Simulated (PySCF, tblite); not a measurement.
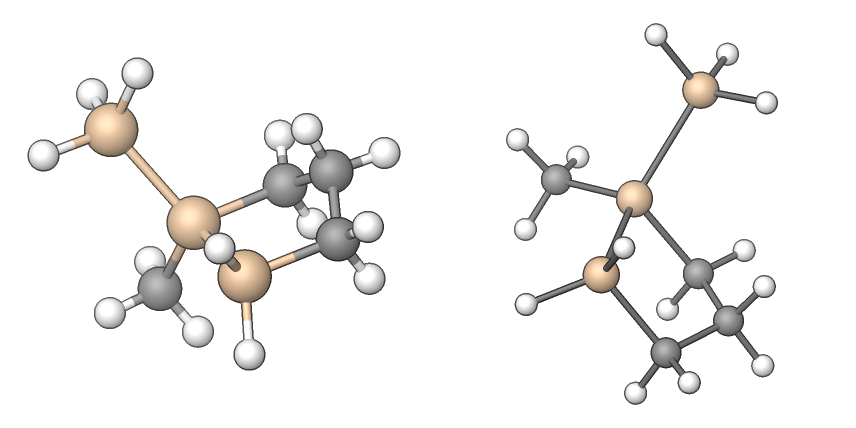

The same structure drawn twice, from different directions. Colours: carbon grey, silicon light orange, hydrogen white.

The geometry was computed by an optimisation with GFN2-xTB. A GFN2-xTB frequency run at this geometry shows a minimum.

Description:

It has 21 atoms: 4 carbon, 14 hydrogen and 3 silicon (C4H14Si3). SMILES: `C[Si@]1([SiH3])CCC[SiH2]1`. Independent rings (smallest set): 1 of 5 members. Among its groups: Si–H bond. The point group is C1. Coordination, clear cases only: 4 C tetrahedral; 1 Si tetrahedral.

More results for the same structure follow; atom numbers are the same in all pictures, views and colours differ.

Geometry

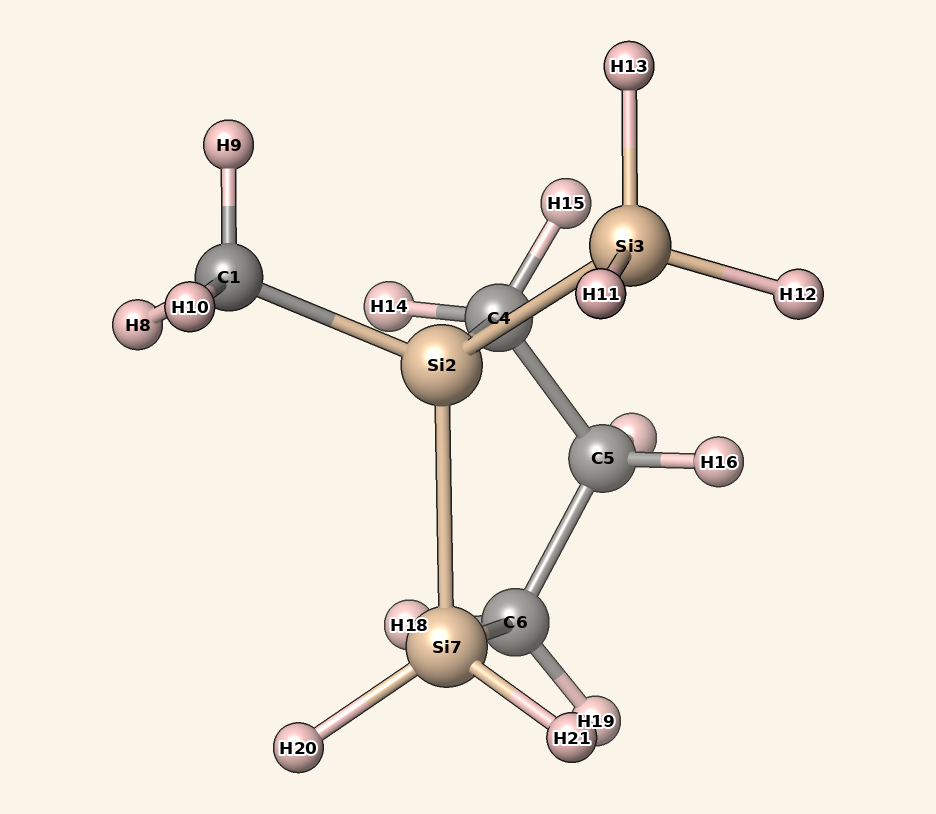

C6 lies behind Si7. The molecule seen a little off the Si7–C6 bond, Si7 in front. Atoms fade into the background with distance from the viewer. A GFN2-xTB frequency run at this geometry shows a minimum.

What is the torsion angle Si2–Si7–C6–C5? The sign is positive where the front bond must turn clockwise to cover the back bond.

Answer. 24°, synperiplanar.

Ring current

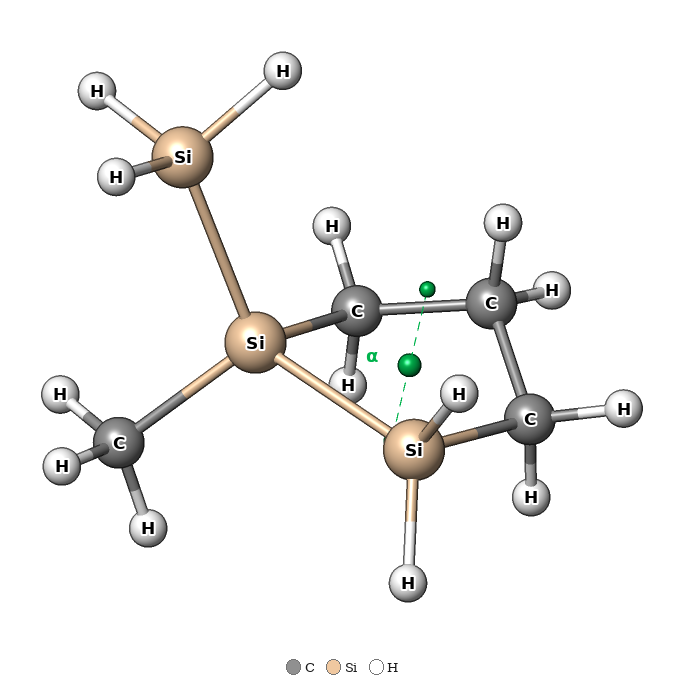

The small points mark where nucleus-independent chemical shifts (NICS) were computed: at the centre of each lettered ring and 1 Å above and below it. A GFN2-xTB frequency run at this geometry shows a minimum. Properties computed with GIAO PBE0/pcSseg-1 NMR shielding, non-relativistic, gas phase (PySCF 2.14.0).

Give NICS(0), NICS(1) and the out-of-plane component NICS(1)zz for each ring (means of the two sides).

```tsv
ring	members	NICS(0)	NICS(1)	NICS(1)zz
α	C3Si2	−4.4	−3.9	−1.5
```

Values in ppm.

What do the values say about the ring currents?

Answer. Ring α: weak, as in a non-aromatic ring. NICS is one index among several.

NMR shielding

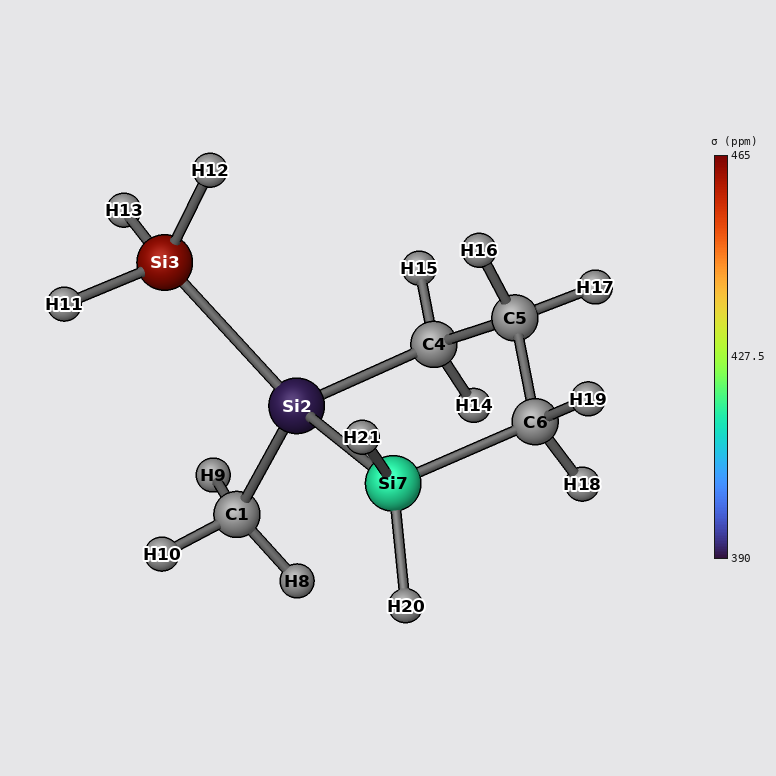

Atoms are coloured by their isotropic NMR shieldings (Si only, the others grey). A GFN2-xTB frequency run at this geometry shows a minimum. Properties computed with GIAO PBE0/pcSseg-1 NMR shielding, non-relativistic, gas phase (PySCF 2.14.0).

Give the isotropic NMR shieldings of the Si atoms atom by atom.

```
atom  σ (ppm)
 Si2    391.4
 Si3    462.4
 Si7    417.0
```

Electronic properties

A GFN2-xTB frequency run at this geometry shows a minimum. Level of theory: PBE0/pcSseg-1, gas phase (PySCF 2.14.0).

Estimate the LUMO energy (Kohn–Sham orbital).

Answer. −0.35 eV.

Give the dipole moment at this level.

Answer. 1.06 D.

Give the HOMO energy (Kohn–Sham orbital) at this level.

Answer. −7.46 eV.

The geometry is semi-empirical. Around Si such bond lengths and angles can be off by a tenth of an ångström or more and by several degrees, and values that hang on the shape move with them.

Wall time with 21 atoms in the input: PBE0/pcSseg-1 NMR shielding in PySCF, 71 s, on one thread of Arm Neoverse N1. Time covers all that its run computed. The hosts were shared with other jobs.
